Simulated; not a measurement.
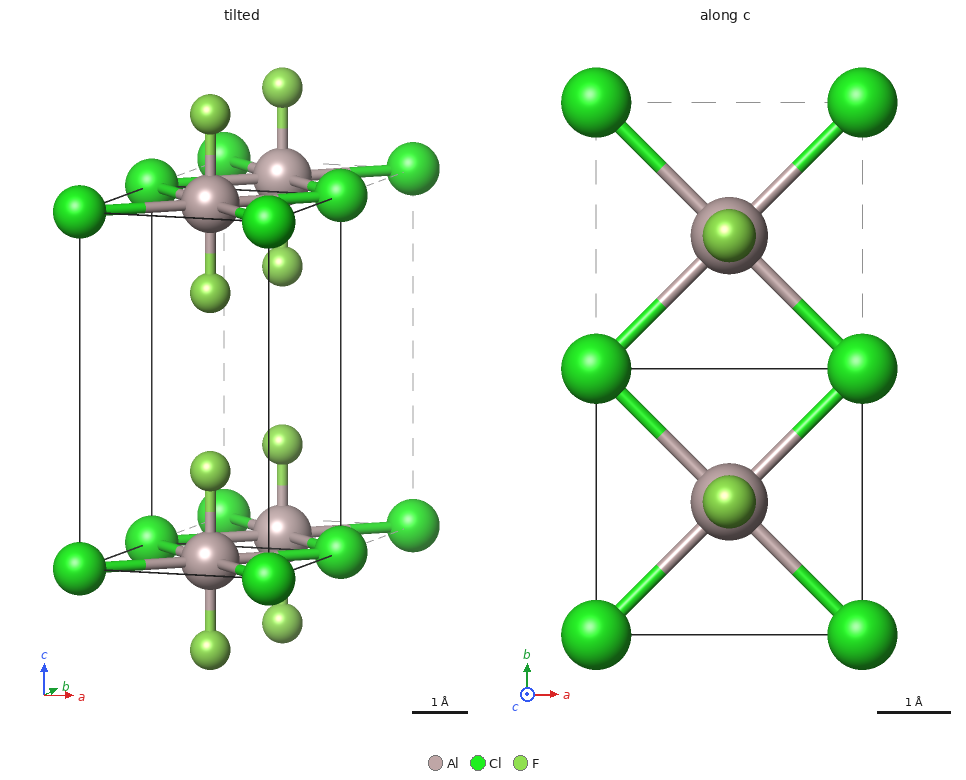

Crystal structure, ball-and-stick style, seen slightly off an axis and along the c axis. A block of 1×2×1 cells is shown, with one conventional unit cell in solid outline. A few atoms beyond the faces are included.

AlClF$_{2}$, space group P4/mmm (No. 123), a = 3.68 Å, b = 3.68 Å, c = 6.56 Å, α = 90.00°, β = 90.00°, γ = 90.00°.

The calculation used DFT PBE, scalar-relativistic, plane waves, PAW, with cutoff 420 eV, 6×6×4 k-mesh, Gaussian smearing of 0.02 eV, no spin polarisation.

Metal or not?

Answer. An insulator at this level, with a gap of 3.99 eV, indirect; the smallest direct gap is 4.58 eV.

What is the pressure at this volume?

Answer. The computed pressure is 0.0 GPa, close to zero.

Origin of the cell: a random cell made by a generator, so it need not be a real form of the compound. Earlier steps of the study, as a rule a relaxation of our own, may have changed the cell and positions, so they can lie some per cent off the listed ones. An electronic-structure calculation with the program was run on it.

Time and hardware: the PBE single point behind this (4 atoms in its input) took 30 s on one thread of Arm Neoverse V2, with a peak memory of 0.38 GiB. Command: `dft run input.yaml --threads 1 --pin off --max-ram 2560MiB --backend cpu --events-out ev --progress --plain --runs-dir out`. The host was shared, so the time is rough. The program was a development build.
